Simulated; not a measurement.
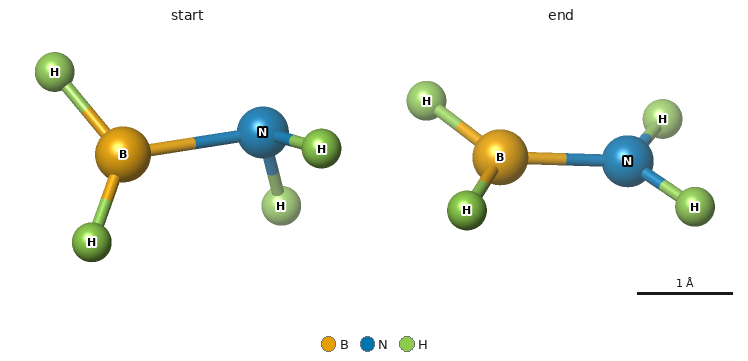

The structure of BNH$_{4}$ before (left) and after (right) a relaxation, at one scale.

Style: ball-and-stick. Shown at a tilt.

The run was meant to prepare an end point of a later path (inversion) calculation, from a guessed geometry; whether the relaxed structure still is that end point isn't judged here.

Computed with RKS B3LYP-D4/cc-pVDZ. Set-up: no spin polarisation; force threshold 0.015 eV/Å; at most 40 steps.

Q: What changed between the two?

A: The atom that moves furthest after the best rigid fit is an H atom (0.92 Å). By element the largest moves are H 0.92 Å, N 0.34 Å, B 0.05 Å. Some distances before and after: B–N 1.561 → 1.389 Å, B–H 1.086 → 1.207 Å, B–H 1.141 → 1.207 Å, H–N 1.057 → 1.014 Å. Bond angles that change, for instance: B–N–H 105.1° → 123.4°, B–N–H 107.2° → 123.4°, H–N–H 107.3° → 113.3°. After 9 geometry steps the energy has fallen by 1.827 eV. Largest force component: 4.8 eV/Å at the start, 0.0032 eV/Å at the end. The run took 12 s on 1 thread of Intel(R) Xeon(R) Platinum 8259CL CPU @ 2.50GHz (Skylake/Cascade Lake), with other jobs on the host, peak memory 0.12 GiB.
